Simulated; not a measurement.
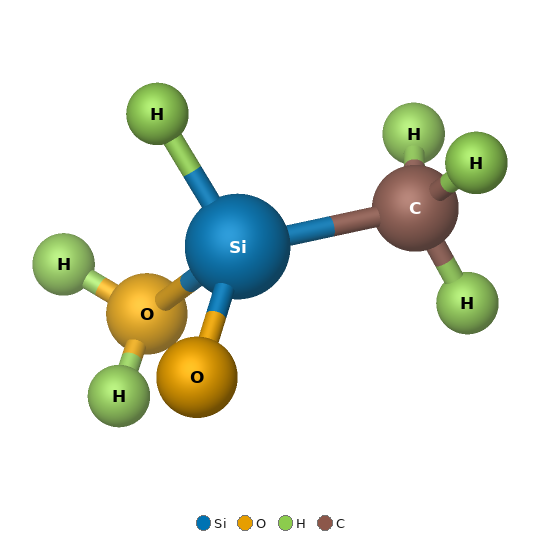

Every bond is drawn as one stick, whatever its order.

Computed geometry: PBE0-D4/def2-TZVP optimisation.

Count the atoms of each element.

Answer. CH₆O₂Si, 10 atoms: 1 carbon, 6 hydrogen, 2 oxygen and 1 silicon.

How many bonds of each kind are drawn?

Answer. 3 C–H, 2 O–Si, 2 O–H, 1 Si–H, 1 C–Si. Sticks follow a distance rule.

How many atoms are distinct by symmetry?

Answer. 10: 1 Si, 1 O, 1 O, 1 H, 1 H, 1 C, 1 H, 1 H, 1 H, 1 H.

Which point group does it belong to?

Answer. C1.

The parts below concern this one geometry. Atoms keep their numbers from picture to picture.

## Charges

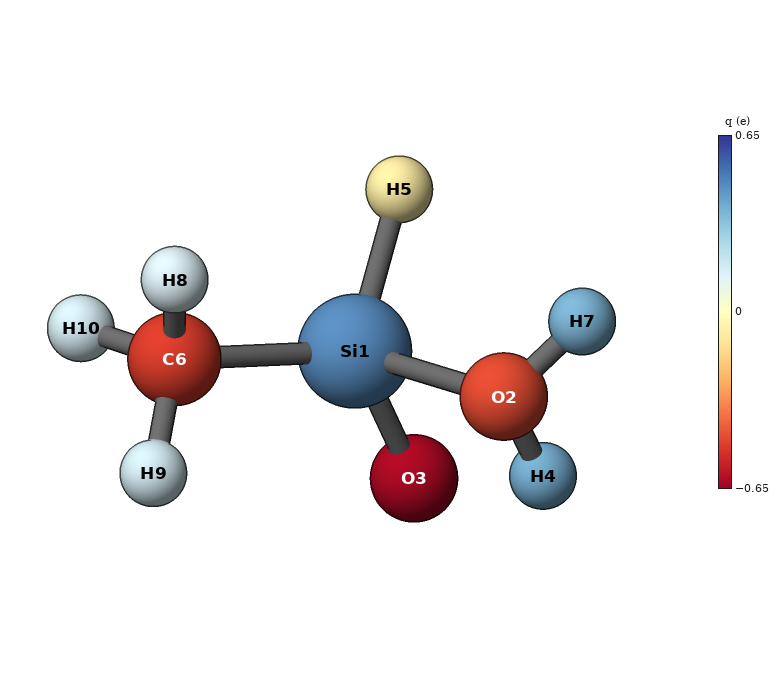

Atoms are coloured by their Mulliken charges. Method: RKS PBE0-D4/def2-TZVP.

Which atom carries the highest charge (most positive or least negative)?

Answer. Si1 (0.46 e).

And the lowest?

Answer. O3 (−0.62 e).

List the Mulliken charges.

```csv
atom,value (e)
Si1,0.46
O2,−0.45
O3,−0.62
H4,0.38
H5,−0.07
C6,−0.49
H7,0.36
H8,0.13
H9,0.15
H10,0.15
```

## Dipole moment

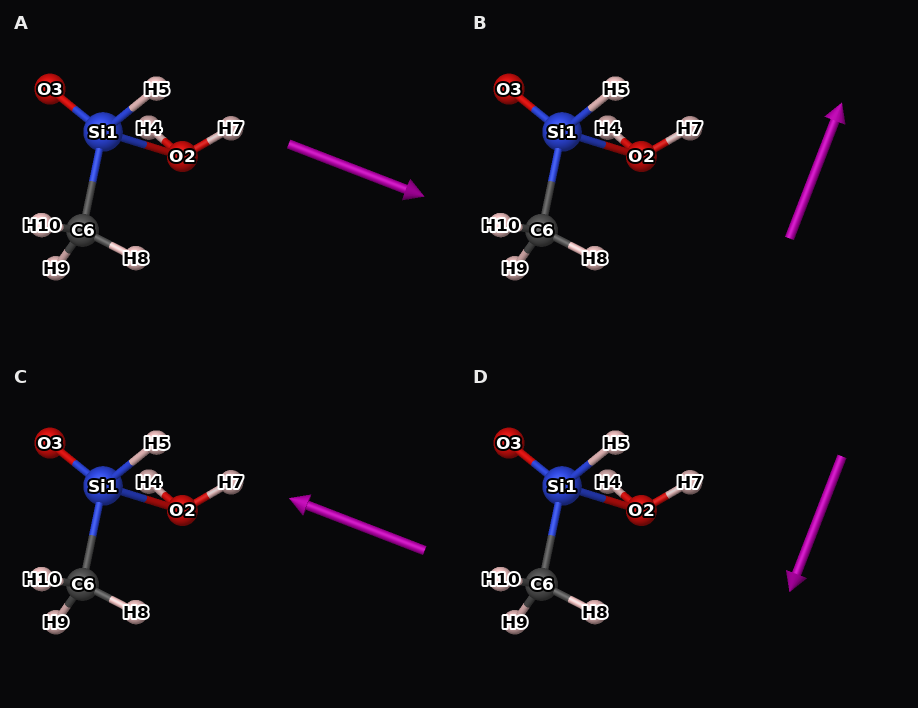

The same molecule four times, each with an arrow. Level of theory: RKS PBE0-D4/def2-TZVP.

Which arrow points along the dipole moment, from the negative to the positive end?

Answer. A. The dipole moment is 4.81 D; it points from the side of O3 to the side of H7 (the outermost atoms at the two ends).

## Vibrations

Harmonic vibrations computed with RKS PBE0-D4/def2-TZVP at a stationary point of the same level.

How many vibrational modes are there, and where do they lie?

Answer. 24 modes: 125, 167, 218, 262, 317, 351, 588, 665, 701, 766, 780, 840, 922, 1191, 1274, 1439, 1443, 1592, 2150, 3049, 3130, 3148, 3501, 3830 cm⁻¹.

## Electronic properties

Method: RKS PBE-D4/def2-SVP.

Estimate the dispersion correction.

Answer. −16.5 kJ/mol.

Mulliken values depend strongly on the basis set and can even reverse the polarity of a bond.

Wall times with 10 atoms in the input: PBE-D4/def2-SVP, 0.96 s; PBE0-D4/def2-TZVP, 22 s; PBE0-D4/def2-TZVP vibrational analysis, 1.9 min. They ran on 4 threads of Intel Xeon at 2.7 GHz. Launch command: `dft run in.yaml --threads 4 --pin off --events-out ev --progress --plain --max-ram 9574MiB`. The times give a sense of scale, and aren't a controlled comparison. The hosts were shared, and the program was a development build.
